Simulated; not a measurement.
# Simulated STM of Ni(100)-c(2x2)-N, hollow site, part 2 of 3

What would an STM show on Ni(100)-c(2x2)-N, hollow site at several biases?

Plane-wave DFT, PBE, built-in PAW (the session's first sound run).

So far, work function, upper face (eV): step 2 (relaxation) 5.13.

## (3) Band densities for the images

This step: plane-wave DFT, PBE, built-in PAW; Tersoff-Hamann images.

In the Tersoff-Hamann model the current follows the density of the states between the Fermi level and the bias, at the tip's place. That density is a faint tail, so the mesh is dense, empty bands are added and converged tightly, and narrow windows give the spectrum.

The input, input.yaml:

```yaml
crystal:
  lattice:
    - [3.52, 0.0, 0.0]
    - [0.0, 3.52, 0.0]
    - [0.0, 0.0, 23.2057429449]
  atoms:
    - { symbol: Ni, position: [0.0, 0.5, 0.366288639], spin: 0.7 }
    - { symbol: Ni, position: [0.5, 0.0, 0.366288639], spin: 0.7 }
    - { symbol: Ni, position: [0.0, 0.0, 0.4421319336], spin: 0.7 }
    - { symbol: Ni, position: [0.5, 0.5, 0.4421319336], spin: 0.7 }
    - { symbol: Ni, position: [0.0, 0.5, 0.5162981762], spin: 0.7 }
    - { symbol: Ni, position: [0.5, 0.0, 0.5187566907], spin: 0.7 }
    - { symbol: Ni, position: [0.0, 0.0, 0.5979040853], spin: 0.7 }
    - { symbol: Ni, position: [0.5, 0.5, 0.5979040853], spin: 0.7 }
    - { symbol: "N", position: [0.5, 0.0, 0.6184221219] }
magnetization:
  spin_polarized: true
kpoints:
  mp_grid: { grid: [18, 18, 1] }
hamiltonian:
  xc: pbe
scf:
  occupations: { method: fermi_dirac, width: 0.05 }
  convergence: { dr2_threshold: 1.0e-09 }
  n_extra_bands: 20
efield:
  axis: 3
  dipole_correction: true
  ramp_position: 0.97
  ramp_width: 0.06
output:
  band_densities:
    - { e_range: [-0.1, 0] }
    - { e_range: [-0.5, 0] }
    - { e_range: [-1.0, 0] }
    - { e_range: [0, 0.1] }
    - { e_range: [0, 0.5] }
    - { e_range: [0, 1.0] }
    - { e_range: [-2.0, -1.8] }
    - { e_range: [-1.8, -1.6] }
    - { e_range: [-1.6, -1.4] }
    - { e_range: [-1.4, -1.2] }
    - { e_range: [-1.2, -1.0] }
    - { e_range: [-1.0, -0.8] }
    - { e_range: [-0.8, -0.6] }
    - { e_range: [-0.6, -0.4] }
    - { e_range: [-0.4, -0.2] }
    - { e_range: [-0.2, 0.0] }
    - { e_range: [0.0, 0.2] }
    - { e_range: [0.2, 0.4] }
    - { e_range: [0.4, 0.6] }
    - { e_range: [0.6, 0.8] }
    - { e_range: [0.8, 1.0] }
    - { e_range: [1.0, 1.2] }
    - { e_range: [1.2, 1.4] }
    - { e_range: [1.4, 1.6] }
    - { e_range: [1.6, 1.8] }
    - { e_range: [1.8, 2.0] }
  band_residual_tolerance: 0.0001
  dos: { projected: true, e_range: [-5, 4] }
  write_potential: true
  write_density: true
  volumetric_format: npy
```

On the command line:

```
$ dft run input.yaml --threads 4 --pin off --max-ram 6144MiB --backend cpu --events-out ev --progress --plain --runs-dir out
```

Numbers of over 12 decimals in the logs are rounded to 6 here.

What it wrote:

```text
[...]
Crystal: 9 atoms, lattice volume = 287.528 Å³
Basis set: ecut = 420 eV, 5601 PW (Γ)
Bands: 95, of which v1, the nominal top of the filled ones, is band 75 counted from 1 (74 counted from 0)
Symmetry: 8 space group operations
k-points: 55 of 324
[...]
Starting moments: Σ|m| = 5.6 μB on 8 of 9 sites
[...]
SCF iter   1: F=—  HF=-47092.619887 eV  |F-HF|=—  |Δ(HF+E_count)|=         —  Δρ=4.14e-2 (↑3.24e-2 ↓4.14e-2)  dr2=1.12e1  dr2_m=1.50e0  M=6.708 μB ∫|m|=6.972 μB  β_m=1.00  ethr=3.10e-3  p=0.000 e·Å  D=2.47e-6 V/Å  ΔV_dip=-0.00 eV  dr2_dipole=1.93e-1  V_vac-E_F(+/−)=7.08/7.08 eV  ⟨swp⟩=9.5  Hψ=52886  notcnv=0  defer=382
[...]
SCF iter  19: F=-47099.143463 eV  HF=-47099.143463 eV  |F-HF|=1.03e-9  |Δ(HF+E_count)|=  1.96e-10  Δρ=1.45e-7 (↑3.96e-8 ↓1.45e-7)  dr2=1.44e-10  dr2_m=1.39e-11  M=3.993 μB ∫|m|=4.643 μB  ethr=1.00e-12  p=-0.018 e·Å  D=-1.13e-2 V/Å  ΔV_dip=0.26 eV  dr2_dipole=1.49e-11  V_vac-E_F(+/−)=5.15/4.88 eV  ⟨swp⟩=15.5  Hψ=46084  notcnv=0
SCF 1 converged in 19 iterations: F = -47099.143463 eV  dr2 = 1.44e-10
[...]
SCF converged after 19 iterations
Magnetization: 3.9926 μB (76.4963 up, 72.5037 down)
Absolute magnetization: 4.6865 μB (∫|ρ↑−ρ↓|, with the PAW one-centre terms)
[...]
Per-site moments (μB) at R_I (Å): [(0.779911, 1.026719), (0.768319, 1.026719), (0.684276, 1.015431), (0.684276, 1.015431), (0.693016, 1.015431), (0.604040, 0.954034), (0.0027218, 0.752098), (0.0027218, 0.752098), (0.016739, 0.752098)]
Free energy (F): -47099.143463 eV
[...]
Internal energy: -47099.046714 eV  (E = F + TS)
E sigma→0 (E₀):  -47099.095088 eV
Entropy (-TS):   -0.096749 eV (-10.750 meV/atom)
Fermi energy:    2.412292 eV
Dipole field:    D = -0.011320 V/Å  (p = -0.017987 e·Å, saw-weighted, corrected)
Work function:   Φ+ = 5.1454 eV   Φ− = 4.8826 eV
[...]
--- Band table (eV; the first three rows and the last of 110) ---
  k-point 0 ↑: bands = [... 71 lower, 1.8556, 1.8592, 1.9629, 2.0442, 2.0578, 2.0578, 2.2057, 3.2395, ... 16 higher]
  k-point 1 ↑: bands = [... 71 lower, 1.8213, 1.8418, 1.9272, 2.0044, 2.0442, 2.1300, 2.2004, 3.3319, ... 16 higher]
  k-point 2 ↑: bands = [... 71 lower, 1.7933, 1.8296, 1.8554, 1.9354, 2.0366, 2.0804, 2.3202, 3.5586, ... 16 higher]
  k-point 54 ↓: bands = [... 71 lower, 2.5557, 2.5557, 2.5696, 2.7340, 2.7340, 3.0297, 3.0297, 3.1391, ... 16 higher]
--- Band densities, each state counted as filled ---
  window                                       electrons  max residual (eV)  cut levels
  e_range: [-0.1, 0]                 0.169753 + 1.012346             3.8e-6           0
  e_range: [-0.5, 0]                 1.567901 + 5.824074             3.8e-6           0
  e_range: [-1, 0]                  8.608025 + 10.626543             3.8e-6           0
  e_range: [0, 0.1]                  0.185185 + 1.077160             3.8e-6           0
  e_range: [0, 0.5]                  1.231481 + 4.419753             2.4e-5           0
  e_range: [0, 1]                    2.197531 + 5.691358             4.7e-5           0
  e_range: [-2, -1.8]                1.922840 + 1.799383             2.8e-6           0
  e_range: [-1.8, -1.6]              2.611111 + 1.824074             2.8e-6           0
  e_range: [-1.6, -1.4]              2.111111 + 2.509259             2.8e-6           0
  e_range: [-1.4, -1.2]              2.216049 + 2.435185             2.8e-6           0
  e_range: [-1.2, -1]                2.820988 + 2.154321             2.6e-6           0
  e_range: [-1, -0.8]                2.472222 + 1.987654             3.0e-6           0
  e_range: [-0.8, -0.6]              3.327160 + 1.475309             2.9e-6           0
  e_range: [-0.6, -0.4]              1.787037 + 2.537037             3.0e-6           0
  e_range: [-0.4, -0.2]              0.629630 + 2.725309             3.0e-6           0
  e_range: [-0.2, 0]                 0.391975 + 1.901235             3.8e-6           0
  e_range: [0, 0.2]                  0.358025 + 1.996914             6.3e-6           0
  e_range: [0.2, 0.4]                0.663580 + 1.842593             6.1e-6           0
  e_range: [0.4, 0.6]                0.444444 + 0.830247             4.0e-5           0
  e_range: [0.6, 0.8]                0.401235 + 0.666667             4.7e-5           0
  e_range: [0.8, 1]                  0.330247 + 0.354938             4.3e-5           0
  e_range: [1, 1.2]                  0.185185 + 0.425926             4.0e-5           0
  e_range: [1.2, 1.4]                0.283951 + 0.175926             4.4e-5           0
  e_range: [1.4, 1.6]                0.148148 + 0.225309             1.7e-5           0
  e_range: [1.6, 1.8]                0.320988 + 0.185185             1.3e-5           0
  e_range: [1.8, 2]                  0.172840 + 0.246914             3.0e-5           0
```

Run time: 2 min. Hardware: 4 threads of INTEL XEON PLATINUM 8581C at 2.30GHz (Emerald Rapids), shared host; peak memory 3.1 GiB; 6.9 min of CPU time.

This step gave:

- energy at zero smearing: -47099.0951 eV
- total moment: 3.993 μB
- work function, upper face: 5.145 eV
- work function, lower face: 4.883 eV
- dipole along the normal: -0.01799 e·Å
- decay constant at -0.1 V: 1.433 Å⁻¹
- decay constant at -0.5 V: 1.476 Å⁻¹
- decay constant at -1 V: 1.471 Å⁻¹
- decay constant at +0.1 V: 1.436 Å⁻¹
- decay constant at +0.5 V: 1.454 Å⁻¹
- decay constant at +1 V: 1.490 Å⁻¹
- step between the vacuum levels: 0.2627 eV

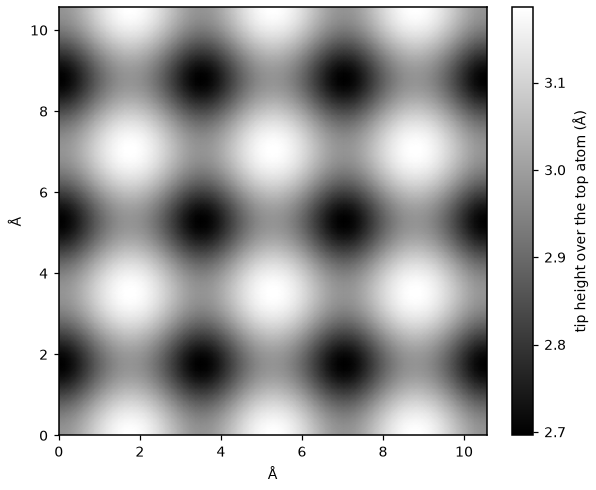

Tip height over the top atom over a1 and a2. Constant current at the density 8.339e-06 e/Å^3, sample bias +0.5 V. The cell is repeated, with its origin at the lower left corner.

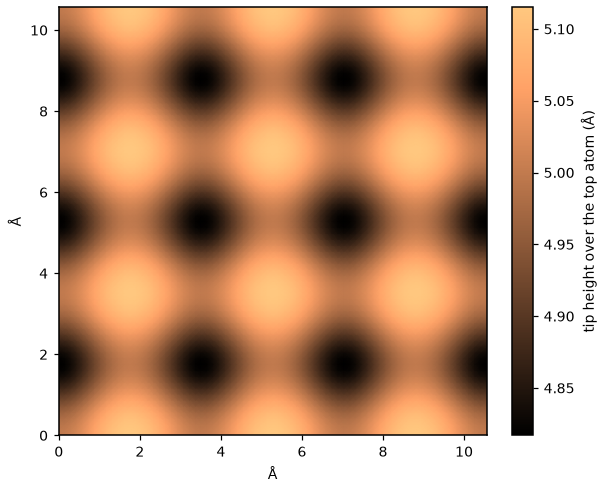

Tip height over the top atom over a1 and a2. Constant current at the density 2.508e-08 e/Å^3, sample bias +0.5 V. The cell is repeated, with its origin at the lower left corner.

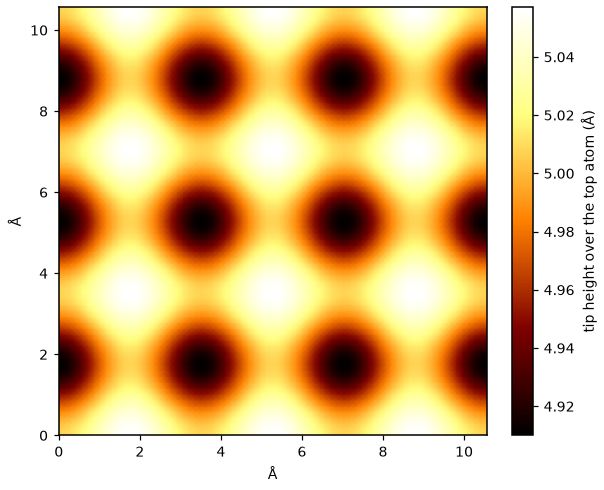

Tip height over the top atom over a1 and a2. Constant current at the density 4.457e-08 e/Å^3, sample bias +1 V. The cell is repeated, with its origin at the lower left corner.

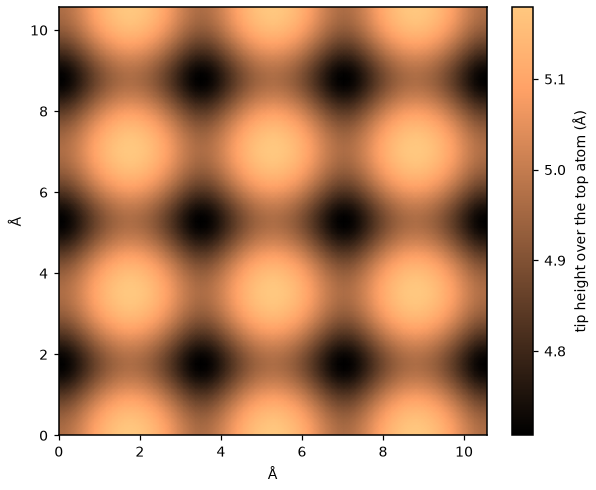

Tip height over the top atom over a1 and a2. Constant current at the density 3.101e-08 e/Å^3, sample bias -0.5 V. The cell is repeated, with its origin at the lower left corner.

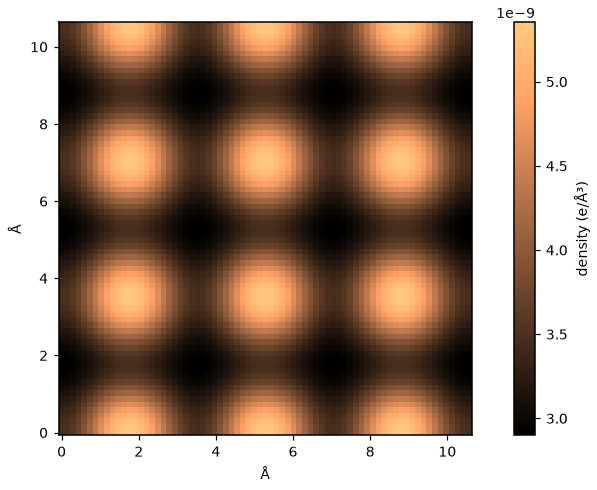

Density over a1 and a2. Constant height 5 Å over the top atom, sample bias -0.1 V, tip polarisation 0.4 along the up spin. The cell is repeated, with its origin at the lower left corner.

Local density of states 4 A over the top atom against energy, zero at the Fermi level; values in e/(Å³ eV):

```
energy (eV)  mean over the cell  over N (atom 9)  over Ni (atom 7)
      -1.90              9.0e-7           7.6e-7            9.0e-7
      -1.70              2.1e-6           2.1e-6            2.1e-6
      -1.50              2.1e-6           2.6e-6            2.1e-6
      -1.30              1.5e-6           1.7e-6            1.5e-6
      -1.10              1.1e-6           9.5e-7            1.2e-6
      -0.90              1.3e-6           1.4e-6            1.4e-6
      -0.70              7.8e-7           8.3e-7            8.2e-7
      -0.50              1.3e-6           1.6e-6            1.3e-6
      -0.30              1.3e-6           2.8e-6            1.0e-6
      -0.10              9.8e-7           2.2e-6            7.2e-7
      -0.05              7.6e-7           1.3e-6            6.3e-7
       0.05              9.7e-7           2.0e-6            7.8e-7
       0.10              9.3e-7           1.8e-6            7.9e-7
       0.30              9.5e-7           1.3e-6            9.5e-7
       0.50              6.2e-7           7.7e-7            7.1e-7
       0.70              1.0e-6           8.0e-7            1.2e-6
       0.90              6.8e-7           9.1e-7            6.5e-7
       1.10              8.1e-7           8.1e-7            8.6e-7
       1.30              7.3e-7           7.4e-7            7.7e-7
       1.50              7.1e-7           8.0e-7            7.3e-7
       1.70              1.4e-6           1.0e-6            1.4e-6
       1.90              6.3e-7           9.1e-7            6.3e-7
```

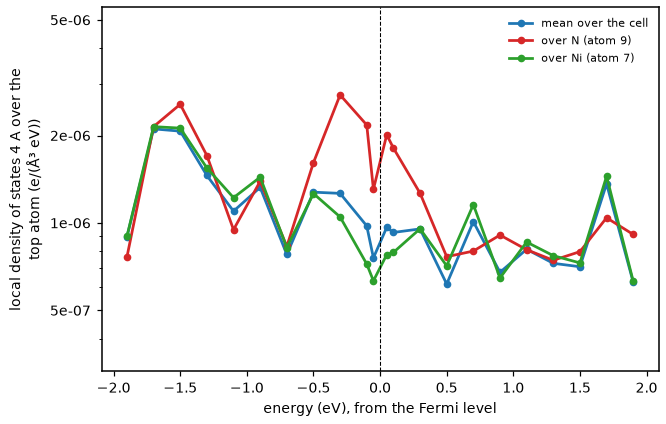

Local density of states 4 A over the top atom, plotted against energy.

Table of spin polarisation of the vacuum states at 4 A by energy, zero at the Fermi level:

```
energy (eV)  mean over the cell  over N (atom 9)  over Ni (atom 7)
      -1.90               0.108            0.232            0.0979
      -1.70               0.482            0.454             0.490
      -1.50              -0.251           -0.286            -0.239
      -1.30              0.0258            0.218          -0.00771
      -1.10              0.0809          -0.0988            0.0900
      -0.90              -0.308           -0.426            -0.247
      -0.70             -0.0821            0.170           -0.0859
      -0.50             -0.0516           0.0812           -0.0895
      -0.30               0.205            0.267             0.134
      -0.10              -0.144           -0.106            -0.189
      -0.05              -0.343           -0.365            -0.352
       0.05              -0.753           -0.712            -0.761
       0.10              -0.704           -0.640            -0.722
       0.30              0.0212            0.123            0.0151
       0.50             -0.0797            0.198            -0.272
       0.70              0.0815           -0.217             0.112
       0.90              -0.115           -0.391            8.8e-4
       1.10              -0.488           -0.393            -0.400
       1.30               0.415            0.319             0.393
       1.50              -0.332           -0.325            -0.303
       1.70               0.408            0.184             0.442
       1.90              -0.407           -0.175            -0.516
```

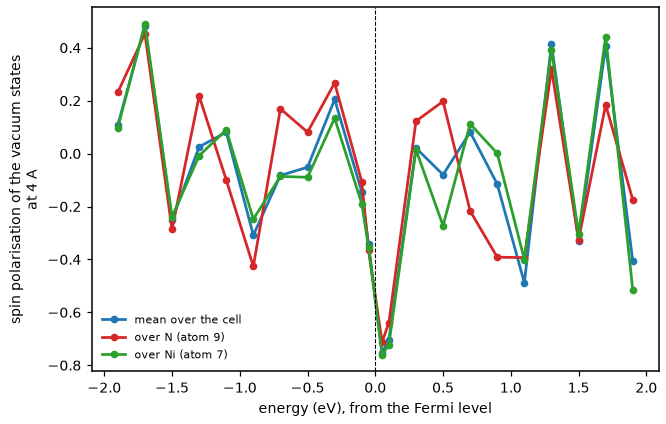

Spin polarisation of the vacuum states at 4 A against energy.

States from -0.1 to 0 eV. Planar mean of the window's density against height over the top atom:

```
height over the top atom (Å)  planar mean of the window's density (e/Å³)
                        1.50                                      1.1e-4
                        1.75                                      5.4e-5
                        2.00                                      2.6e-5
                        2.25                                      1.2e-5
                        2.50                                      6.0e-6
                        2.75                                      2.9e-6
                        3.00                                      1.4e-6
                        3.25                                      6.7e-7
                        3.50                                      3.2e-7
                        3.75                                      1.6e-7
                        4.00                                      7.6e-8
                        4.25                                      3.7e-8
                        4.50                                      1.8e-8
                        4.75                                      9.1e-9
                        5.00                                      4.5e-9
                        5.25                                      2.3e-9
                        5.50                                      1.2e-9
                        5.75                                     5.9e-10
                        6.00                                     3.0e-10
                        6.25                                     1.5e-10
                        6.50                                     8.0e-11
                        6.75                                     4.2e-11
                        7.00                                     2.2e-11
```

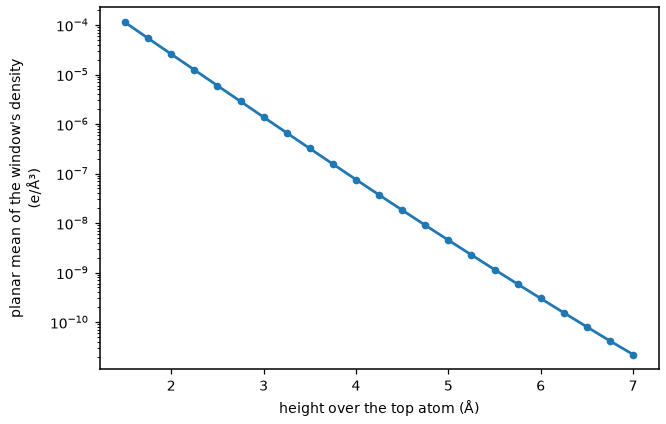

Planar mean of the window's density against height over the top atom.

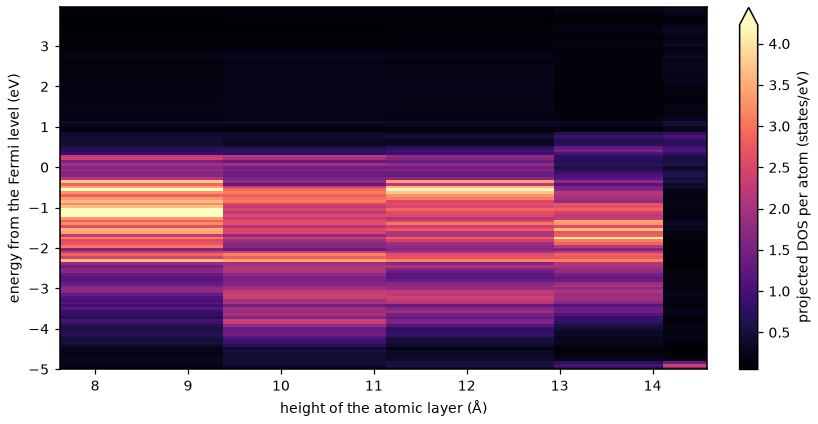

Projected DOS per atom over height of the atomic layer and energy from the Fermi level. Layers: Ni2 Ni2 Ni2 Ni2 N from below.

Site moment by atom:

```
atom  site moment (μB)
 Ni1             0.780
 Ni2             0.768
 Ni3             0.684
 Ni4             0.684
 Ni5             0.693
 Ni6             0.604
 Ni7             0.003
 Ni8             0.003
  N9             0.017
```

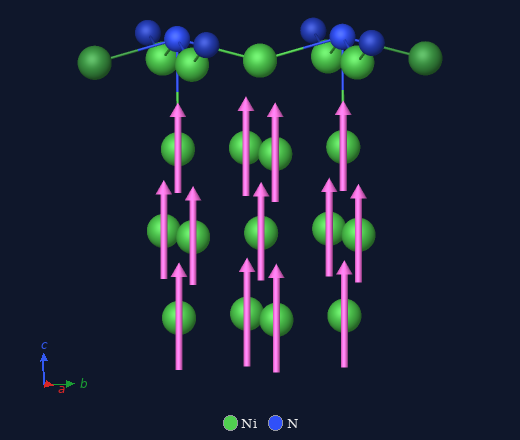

Site moment as arrows, the longest 0.780 μB. Up and down stand for the sign. Arrows give size and sign along the axis of quantisation, drawn up and down the page. Some periodic images of atoms are drawn too.

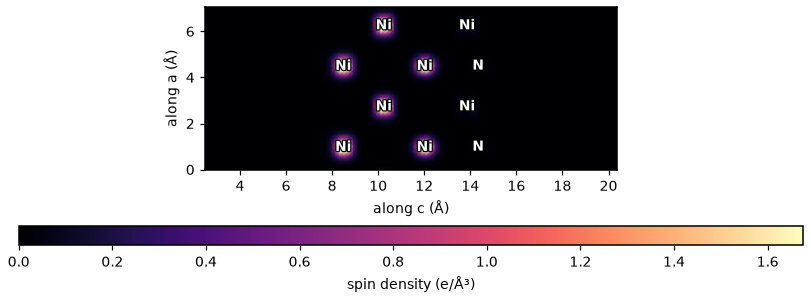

Spin density in the ca plane at fractional y = 0.000, with atoms of Ni and N within 0.2 Å of it. The map starts off the cell's origin, so that atoms lie inside it. The far vacuum is left out of the map.

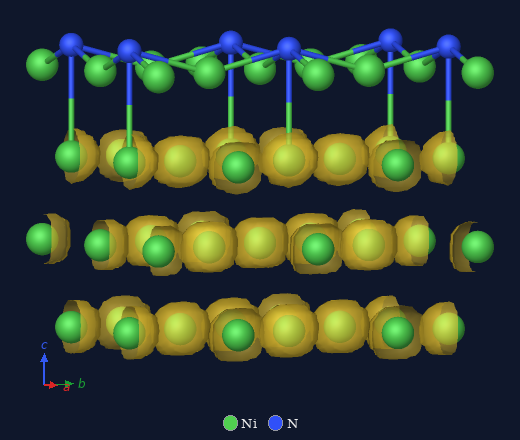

Surface of spin density = 0.21 e/Å³, which holds about 70 % of the integral of its size. 2×2×1 cells are drawn.

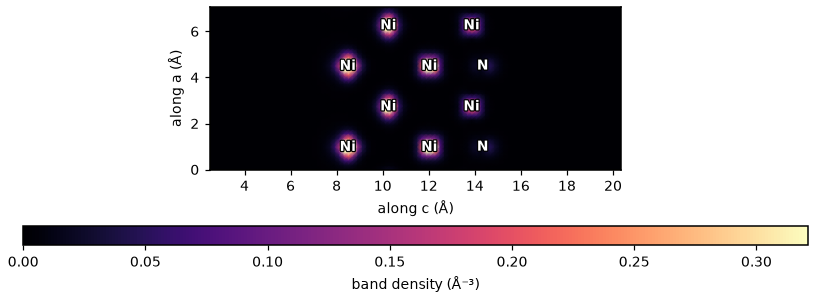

Band density in the ca plane at fractional y = 0.000, with atoms of Ni and N within 0.2 Å of it. The map starts off the cell's origin, so that atoms lie inside it. The far vacuum is left out of the map.

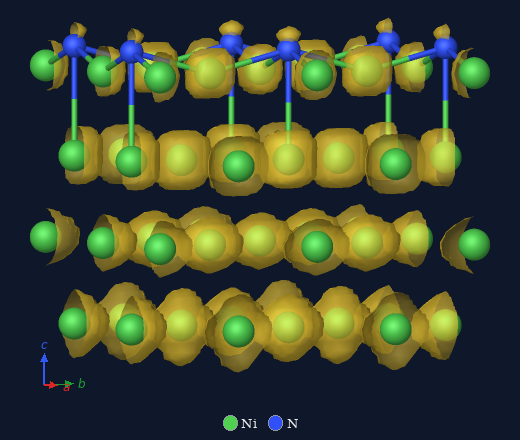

Surface of band density = 0.029 Å⁻³, which holds about 70 % of the integral of its size. 2×2×1 cells are drawn.

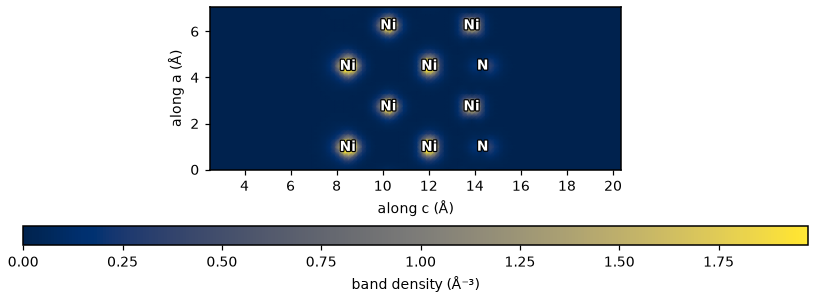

Band density in the ca plane at fractional y = 0.000, with atoms of Ni and N within 0.2 Å of it. The map starts off the cell's origin, so that atoms lie inside it. The far vacuum is left out of the map.

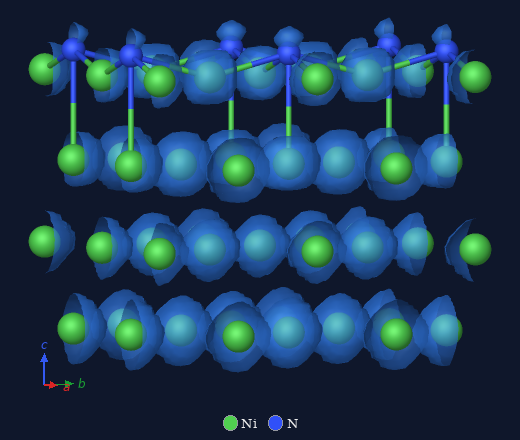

Surface of band density = 0.18 Å⁻³, which holds about 70 % of the integral of its size. 2×2×1 cells are drawn.

By hand: a state at energy E under a flat barrier decays with κ = 0.512 √(barrier in eV) Å⁻¹. For the window at +0.1 V the mean barrier is 5.15 − (+0.05) = 5.10 eV, so κ = 1.16 Å⁻¹ for states at the zone centre; the fit gives 1.44 Å⁻¹. It is larger, as for states with momentum along the surface, which decay faster.

Over the biases and setpoints the corrugation runs from 0.15 to 0.82 Å.

(Part 2 of 3 ends here.)

[Logs are printed without paths, hosts, clocks, repeated set-up lines and the standing remarks that a program may print on its own settings, such as how far it seeks lower states.]

[Hosts, paths, dates, database ids (printed as entryN), source tags and the programs' standing remarks are cut or masked in the printed files.]
